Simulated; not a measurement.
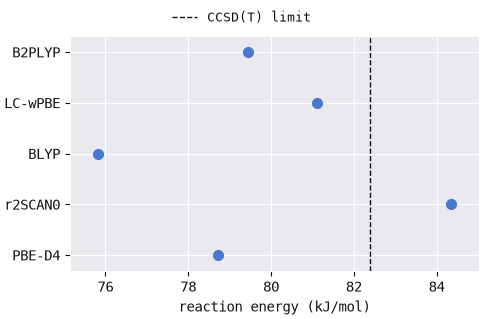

Electronic reaction energy of C₂H₈BN (CB(C)N) + CH₇NOSi (C[SiH](N)O) → C₂H₉NOSi (CN[SiH](C)O) + CH₆BN (CBN) (SMILES in brackets) at several levels (functionals in def2-TZVPP unless a basis is named), isolated molecules at PBE0-D4 triple-zeta geometries, minima by their frequencies, no zero-point or thermal terms. The line is frozen-core CCSD(T) at the basis limit (MP2 extrapolated from triple and quadruple zeta, plus CCSD(T) less MP2 in a smaller set). B2PLYP holds a correlation term that converges slowly with the basis, so part of the distance to the limit is basis error. No dispersion term is added to B2PLYP, LC-wPBE, BLYP and r2SCAN0.

Question: What do zero-point energy and temperature add?

Answer: Zero-point change 1.0 kJ/mol; at 298.15 K and 1 bar the CCSD(T) limit plus thermal terms gives an enthalpy of reaction of 82.9 and a free energy of 81.9 kJ/mol (harmonic PBE0-D4 modes, ideal gas).

Question: Which level comes closest to the line (CCSD(T) limit), and which misses most?

Answer: Closest LC-wPBE (81.1 kJ/mol), against 82.4 kJ/mol; farthest BLYP (75.8 kJ/mol).

Note: one conformer of each flexible molecule.
